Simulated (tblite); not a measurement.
**Frequency calculation, with input and output: C₂H₄F₂O**

C₂H₄F₂O (2,2-difluoroethanol), SMILES OCC(F)F, computed with GFN2-xTB harmonic vibrations, gas phase (tblite 0.8.0).

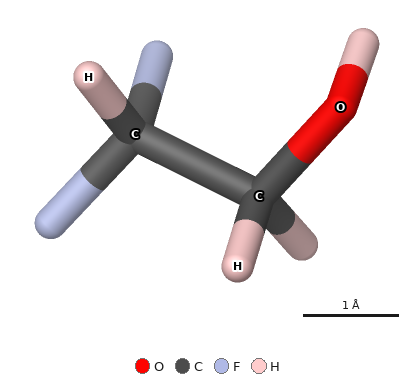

Fig. 1: The structure as given in the input (stick view, seen at a tilt).

The input
```
{"job": {"kind": "ir", "xc": "GFN2-xTB", "basis": "xTB"}, "charge": 0, "multiplicity": 1}
O      1.463010    -0.008084     0.689233
C      0.545868    -0.346994    -0.309554
C     -0.879880     0.046347     0.087527
F     -0.994907     1.401016     0.103539
F     -1.774022    -0.405021    -0.819135
H      1.461162     0.949548     0.812823
H      0.784598     0.132201    -1.269214
H      0.589274    -1.431977    -0.427668
H     -1.167978    -0.325049     1.082091
```

The first line tells a small driver script what to run in tblite; the rest is the geometry in Å.

Hardware: 1 CPU thread, shared host.

Command:
```bash
OMP_NUM_THREADS=1 python <driver script> task.json out
```

What the program printed
```
mode    cm-1     km/mol
  1      84.7     10.37
  2     223.3      1.51
  3     385.0    173.80
  4     413.4     55.68
  5     456.4      3.96
  6     536.7      3.06
  7     870.0     32.82
  8    1035.7     58.34
  9    1037.9    113.45
 10    1092.8    138.51
 11    1107.2     85.99
 12    1158.3     25.94
 13    1241.0     17.14
 14    1269.1     22.60
 15    1307.0     54.31
 16    1339.4     26.76
 17    1448.0      2.96
 18    2899.8      1.98
 19    2917.0     56.69
 20    2998.0      7.98
 21    3518.8     20.55
ZPE 163.526  H(298)-E 180.306  G(298)-E 88.110 kJ/mol  S 309.23 J/(mol K)
```

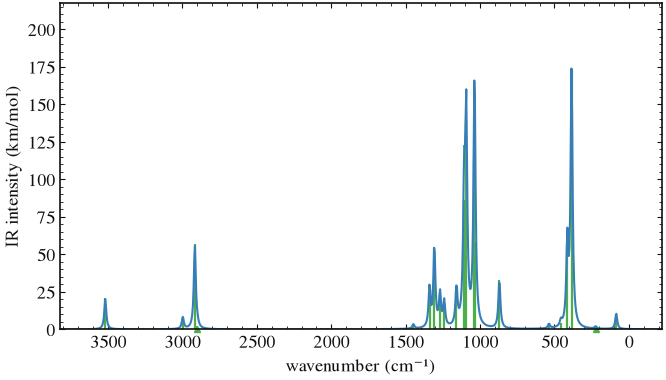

Fig. 2: Harmonic infrared spectrum, unscaled: sticks (degenerate modes added up, dark ones marked on the axis) with a Lorentzian envelope of 16 cm⁻¹ full width, scaled to the tallest stick. 21 modes from 85 to 3519 cm⁻¹, none imaginary. The strongest line is at 385 cm⁻¹ (174 km/mol).

Key numbers

```json
{"quantity": "outcome", "value": "converged"}
{"quantity": "total energy", "value": "−539.9657 eV"}
{"quantity": "zero-point energy", "value": "39.0840 kcal/mol"}
{"quantity": "peak memory", "value": "0.19 GiB"}
```

Timing: the GFN2-xTB harmonic vibrations run behind this (9 atoms in its input) took 0.29 s of wall time on one thread of Arm Neoverse N1. The machine was shared with other jobs, which can slow a run.
